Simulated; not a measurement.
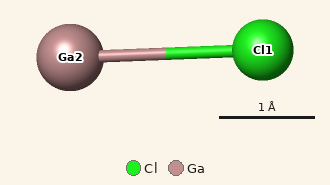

Figure 1. The structure (ball-and-stick view, seen at a tilt; atoms are numbered from 1 in the order of the input). Sticks mark near contacts.

Frequency calculation, with input and output: GaCl

System: GaCl.
Method: SVWN5/def2-TZVP, RKS.

The geometry was optimised with SVWN5/def2-TZVP. Figures and captions count atoms from 1; the log counts them from 0 in places.

## What the program printed
```
Functional definition: SVWN5
  name "SVWN5"
  exchange = slater_x
  correlation = vwn5_c
439 factors; integrals over basis functions are off by at most 6.8e-2 eV
mean field evaluation 1: about -64779.0073 eV, gradient 3.4e1 eV
mean field evaluation 2: about -64770.9861 eV, gradient 7.2e1 eV
mean field evaluation 4: about -64780.4257 eV, gradient 2.9e0 eV
mean field evaluation 8: about -64780.4436 eV, gradient 3.1e-2 eV
mean field -64780.44361694 eV, -2380.6373931608 hartree, gradient 7.0e-6 eV, S^2 0.000000; 0 other end points of the search recorded, 0 dependent functions left out
the calculation of the forces begins
reference -64780.44364241 eV, -2380.6373940970 hartree; 24, 24 occupied and 61, 61 virtual orbitals, 439 factors
these checks for a lower state are left out or cut short: stability, starts, cluster_reference, orbital_swaps, neighbouring_geometries, increment
439 factors; integrals over basis functions are off by at most 6.8e-2 eV
mean field evaluation 16: about -64780.4436 eV, gradient 8.2e-2 eV
mean field -64780.44361694 eV, -2380.6373931607 hartree, gradient 3.5e-7 eV, S^2 0.000000; 0 other end points of the search recorded, 0 dependent functions left out
the calculation of the forces begins
reference -64780.44364241 eV, -2380.6373940969 hartree; 24, 24 occupied and 61, 61 virtual orbitals, 439 factors
these checks for a lower state are left out or cut short: stability, starts, cluster_reference, orbital_swaps, neighbouring_geometries, increment
439 factors; integrals over basis functions are off by at most 6.8e-2 eV
mean field -64780.44361694 eV, -2380.6373931607 hartree, gradient 3.5e-7 eV, S^2 0.000000; 0 other end points of the search recorded, 0 dependent functions left out
the calculation of the forces begins
reference -64780.44364241 eV, -2380.6373940969 hartree; 24, 24 occupied and 61, 61 virtual orbitals, 439 factors
these checks for a lower state are left out or cut short: stability, starts, cluster_reference, orbital_swaps, neighbouring_geometries, increment
439 factors; integrals over basis functions are off by at most 6.8e-2 eV
mean field evaluation 32: about -64780.4436 eV, gradient 2.0e-5 eV
mean field -64780.44361694 eV, -2380.6373931607 hartree, gradient 3.5e-7 eV, S^2 0.000000; 0 other end points of the search recorded, 0 dependent functions left out
the calculation of the forces begins
reference -64780.44364241 eV, -2380.6373940969 hartree; 24, 24 occupied and 61, 61 virtual orbitals, 439 factors
these checks for a lower state are left out or cut short: stability, starts, cluster_reference, orbital_swaps, neighbouring_geometries, increment
439 factors; integrals over basis functions are off by at most 6.8e-2 eV
mean field -64780.44361694 eV, -2380.6373931607 hartree, gradient 3.5e-7 eV, S^2 0.000000; 0 other end points of the search recorded, 0 dependent functions left out
the calculation of the forces begins
reference -64780.44364241 eV, -2380.6373940969 hartree; 24, 24 occupied and 61, 61 virtual orbitals, 439 factors
these checks for a lower state are left out or cut short: stability, starts, cluster_reference, orbital_swaps, neighbouring_geometries, increment
439 factors; integrals over basis functions are off by at most 6.8e-2 eV
mean field -64780.44358283 eV, -2380.6373919074 hartree, gradient 2.2e-6 eV, S^2 0.000000; 0 other end points of the search recorded, 0 dependent functions left out
the calculation of the forces begins
reference -64780.44360830 eV, -2380.6373928433 hartree; 24, 24 occupied and 61, 61 virtual orbitals, 439 factors
these checks for a lower state are left out or cut short: stability, starts, cluster_reference, orbital_swaps, neighbouring_geometries, increment
439 factors; integrals over basis functions are off by at most 6.8e-2 eV
mean field -64780.44357588 eV, -2380.6373916519 hartree, gradient 1.7e-6 eV, S^2 0.000000; 0 other end points of the search recorded, 0 dependent functions left out
the calculation of the forces begins
reference -64780.44360136 eV, -2380.6373925883 hartree; 24, 24 occupied and 61, 61 virtual orbitals, 439 factors
these checks for a lower state are left out or cut short: stability, starts, cluster_reference, orbital_swaps, neighbouring_geometries, increment
439 factors; integrals over basis functions are off by at most 6.8e-2 eV
mean field -64780.44361694 eV, -2380.6373931607 hartree, gradient 3.5e-7 eV, S^2 0.000000; 0 other end points of the search recorded, 0 dependent functions left out
the calculation of the forces begins
reference -64780.44364241 eV, -2380.6373940969 hartree; 24, 24 occupied and 61, 61 virtual orbitals, 439 factors
these checks for a lower state are left out or cut short: stability, starts, cluster_reference, orbital_swaps, neighbouring_geometries, increment
439 factors; integrals over basis functions are off by at most 6.8e-2 eV
mean field evaluation 64: about -64780.4428 eV, gradient 8.3e-2 eV
mean field -64780.44361694 eV, -2380.6373931607 hartree, gradient 3.5e-7 eV, S^2 0.000000; 0 other end points of the search recorded, 0 dependent functions left out
the calculation of the forces begins
reference -64780.44364241 eV, -2380.6373940969 hartree; 24, 24 occupied and 61, 61 virtual orbitals, 439 factors
these checks for a lower state are left out or cut short: stability, starts, cluster_reference, orbital_swaps, neighbouring_geometries, increment
439 factors; integrals over basis functions are off by at most 6.8e-2 eV
mean field -64780.44361694 eV, -2380.6373931607 hartree, gradient 3.5e-7 eV, S^2 0.000000; 0 other end points of the search recorded, 0 dependent functions left out
the calculation of the forces begins
reference -64780.44364241 eV, -2380.6373940969 hartree; 24, 24 occupied and 61, 61 virtual orbitals, 439 factors
these checks for a lower state are left out or cut short: stability, starts, cluster_reference, orbital_swaps, neighbouring_geometries, increment
439 factors; integrals over basis functions are off by at most 6.8e-2 eV
mean field -64780.44361694 eV, -2380.6373931607 hartree, gradient 3.5e-7 eV, S^2 0.000000; 0 other end points of the search recorded, 0 dependent functions left out
the calculation of the forces begins
reference -64780.44364241 eV, -2380.6373940969 hartree; 24, 24 occupied and 61, 61 virtual orbitals, 439 factors
these checks for a lower state are left out or cut short: stability, starts, cluster_reference, orbital_swaps, neighbouring_geometries, increment
439 factors; integrals over basis functions are off by at most 6.8e-2 eV
mean field -64780.44357588 eV, -2380.6373916519 hartree, gradient 1.7e-6 eV, S^2 0.000000; 0 other end points of the search recorded, 0 dependent functions left out
the calculation of the forces begins
reference -64780.44360136 eV, -2380.6373925883 hartree; 24, 24 occupied and 61, 61 virtual orbitals, 439 factors
these checks for a lower state are left out or cut short: stability, starts, cluster_reference, orbital_swaps, neighbouring_geometries, increment
439 factors; integrals over basis functions are off by at most 6.8e-2 eV
mean field evaluation 96: about -64780.4436 eV, gradient 2.2e-6 eV
mean field -64780.44358283 eV, -2380.6373919074 hartree, gradient 2.2e-6 eV, S^2 0.000000; 0 other end points of the search recorded, 0 dependent functions left out
the calculation of the forces begins
reference -64780.44360830 eV, -2380.6373928433 hartree; 24, 24 occupied and 61, 61 virtual orbitals, 439 factors
Total energy: -64780.44364241 eV, -2380.6373940970 hartree
Atom 0 at     0.000000     0.000000    -0.011441 Å, force     0.000000     0.000000     0.001445 eV/Å
Atom 1 at     0.000000     0.000000     2.180041 Å, force     0.000000     0.000000    -0.001445 eV/Å
Dipole moment:     0.000000    -0.000000     0.434409 e Å
Vibrations: 373.04 cm⁻¹, zero-point energy 0.023126 eV
```

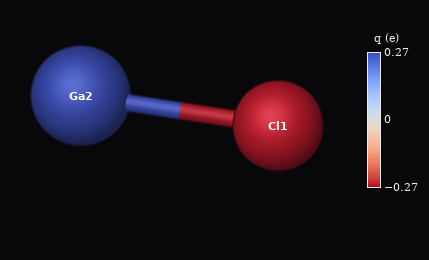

Figure 2. Mulliken charges, as the colour of each atom (ball-and-stick view, seen at a tilt; atoms are numbered from 1 in the order of the input). By element: Cl −0.26 and Ga +0.26 e.

This output came from the following input.

## The input
```yaml
crystal:
  periodic: [false, false, false]
  atoms:
    - {symbol: Cl, position_ang: [0.000000, 0.000000, -0.011441]}
    - {symbol: Ga, position_ang: [-0.000000, -0.000000, 2.180041]}
basis:
  gaussian: {orbitals: def2-TZVP, fitting: {mean_field: cc-pV5Z-jkfit.json}}
hamiltonian: {xc: {name: SVWN5}}
phonons: {}
```

Run as:
```bash
dft run input.yaml --threads 1 --pin off --max-ram 3480MiB --events-out events.jsonl --progress --plain --runs-dir runs
```

## Key numbers

```json
{"quantity": "outcome", "value": "converged"}
{"quantity": "total energy", "value": "−2380.637394 hartree"}
{"quantity": "basis functions", "value": "85"}
{"quantity": "largest force", "value": "0.001 eV/Å"}
{"quantity": "zero-point energy", "value": "0.000850 hartree"}
{"quantity": "dipole moment", "value": "2.09 D"}
{"quantity": "wavenumbers, lowest and highest", "value": "373 cm⁻¹"}
{"quantity": "hardware", "value": "1 thread of Arm Neoverse V1, 24 GiB of memory available, shared host"}
{"quantity": "wall time", "value": "6.3 s"}
{"quantity": "peak memory", "value": "0.093 GiB"}
```
